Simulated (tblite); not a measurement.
**Run report: In₃SbAs₂, single-point calculation**

In₃SbAs₂ (6 atoms in the cell), computed with GFN1-xTB tight binding on a periodic cluster of cells at the zone centre (tblite 0.8.0).

The structure was built on a prototype by a generator; it need not be a known phase. The run did not end well. The geometry comes from this level: r2SCAN.

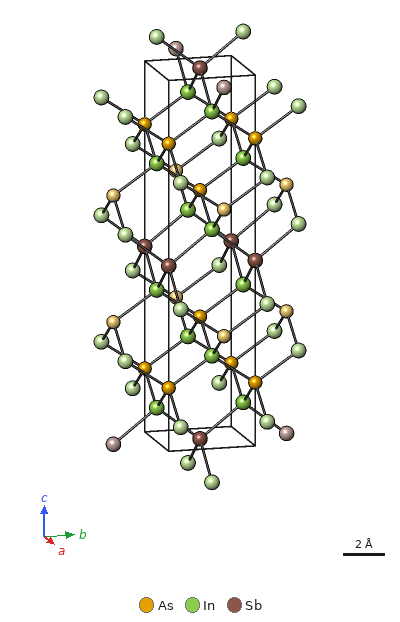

**Figure 1.** The structure (ball-and-stick view of the cell 2 times as large as that of the calculation, set on its symmetry axes, seen slightly off an axis; neighbours outside the cell are drawn fainter). An atom can appear more than once, as a periodic image. Near neighbours in the periodic cell (some may lie outside the picture): As has 4 In at 2.67 Å; In has 4 As at 2.67 Å; In has 2 As at 2.67 Å and 2 Sb at 2.80 Å; Sb has 4 In at 2.80 Å.

## Input file
```python
import json
from ase import Atoms
from ase.build import make_supercell
from ase.units import Bohr, GPa, Hartree
from tblite.interface import Calculator

atoms = Atoms(['As', 'In', 'As', 'In', 'Sb', 'In'],
              cell=[[-2.21429795, 2.21429795, 9.38011673], [2.21429795, -2.21429795, 9.38011673], [2.21429795, 2.21429795, -9.38011673]],
              scaled_positions=[[0.170692628, 0.170692628, 0.0], [0.75, 0.25, 0.5], [0.829307372, 0.829307372, 0.0], [0.408877216, 0.908877216, 0.5], [0.5, 0.5, 0.0], [0.091122784, 0.591122784, 0.5]],
              pbc=True)
cluster = make_supercell(atoms, [[0, 2, 2], [2, 0, 2], [1, 1, 0]])
calc = Calculator('GFN1-xTB', cluster.numbers, cluster.positions / Bohr, lattice=cluster.cell[:] / Bohr, periodic=cluster.pbc)
calc.set('temperature', 0.02 / Hartree)
calc.set('max-iter', 150)
res = calc.singlepoint()
levels = res.get('orbital-energies') * Hartree
nv = round(res.get('orbital-occupations').sum() / 2)
cells = len(cluster) // len(atoms)
out = {'energy_per_cell': res.get('energy') * Hartree / cells, 'homo': levels[nv - 1], 'lumo': levels[nv],
       'stress': (-res.get('virial') * Hartree / cluster.get_volume() / GPa).tolist(), 'charges': res.get('charges')[:len(atoms)].tolist(), 'electrons': 2 * nv / cells}
json.dump(out, open('results.json', 'w'))
for key, value in out.items():
    print(key, value)
```

Run on 1 thread of Arm Neoverse N1, 24 GiB of memory available, shared host.

Launched with:
```bash
python run.py
```

## Log
```
------------------------------------------------------------
  cycle        total energy    energy error   density error
------------------------------------------------------------
      1    -0.2627509857759E-01   0.0000000E+00   0.0000000E+00
------------------------------------------------------------

tblite.exceptions.TBLiteRuntimeError: (sygvd) failed to solve eigenvalue problem. info=121
```

## What the run reported

```csv
quantity,value
outcome,ended with an error
space group (tolerance 0.01 Å),I-4m2 (119)
wall time,2.1 s
peak memory,0.11 GiB
```

## Diagnosis

The run ended with an error.
